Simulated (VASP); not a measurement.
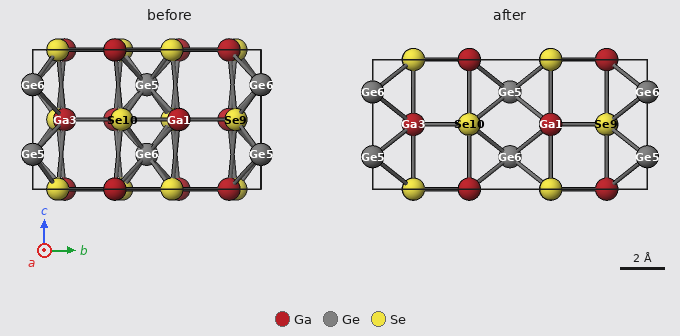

The structure of solid Ga2GeSe2 (a generated structure, set up in Ibam) before (left) and after (right) a relaxation, at one scale.

A ball-and-stick model of the conventional cell (2 times the calculation's cell), seen along the a axis. Lengths and directions refer to the drawn axes.

The run lets cell and atoms move.

All numbers below come from Kohn-Sham DFT of a periodic cell, PBE, VASP PAW PBE potentials, recommended in VASP 6.6.1.

Input
```
SYSTEM = Ga2GeSe2
  PREC = Normal
  ENCUT = 520
  EDIFF = 1E-4
  ISMEAR = 0
  SIGMA = 0.15
  LREAL = Auto
  LASPH = .True.
  NELM = 60
  ALGO = Fast
  ISIF = 3
  LWAVE = .False.
  LCHARG = .False.
  GGA = PE
  IBRION = 2
  NSW = 24
  EDIFFG = -0.08
```

Command:
```bash
cat potpaw_PBE.64/Ga_d/POTCAR potpaw_PBE.64/Ge_d/POTCAR potpaw_PBE.64/Se/POTCAR > POTCAR
mpirun -np 1 vasp_std > vasp.out
```

Describe what moved and what it gained.

The relaxation stopped without meeting its thresholds, so the last structure isn't shown to be converged. The energy falls by 2.942 eV per cell of the calculation in 23 geometry steps. The largest force component goes from 1.2 to 0.11 eV/Å. The pressure goes from 10.04 to 1.17 GPa. The largest moves relative to the cell, 0.52 Å, are those of Se atoms. Largest moves by element: Se 0.52 Å, Ga 0.29 Å. Ge stays in place. Cell: a 6.400 → 6.076 Å (−5.1 %), b 10.500 → 12.630 Å (+20.3 %), c 6.400 → 5.957 Å (−6.9 %). Volume +6.3 %. Some distances before and after: Ga–Se 2.663 → 3.748 Å, Ge–Se 2.581 → 2.973 Å, Ga–Se 3.247 → 2.979 Å, Ga–Se 2.687 → 2.607 Å. Among the angles between lasting bonds that change: Se–Ge–Se 126.8° → 101.5°, Se–Ge–Se 103.4° → 119.9°, Ge–Se–Ge 76.6° → 60.1°. The space group stays Ibam (No. 72). It ran on 1 thread of Intel(R) Xeon(R) Platinum 8259CL CPU @ 2.50GHz (Skylake/Cascade Lake), on a shared host.

The PBE cell relaxation behind this (10 atoms in its input) lasted 23 min of wall time on one MPI rank of Intel Xeon Platinum 8259CL (Skylake/Cascade Lake). The machine was shared, so the time is rough.
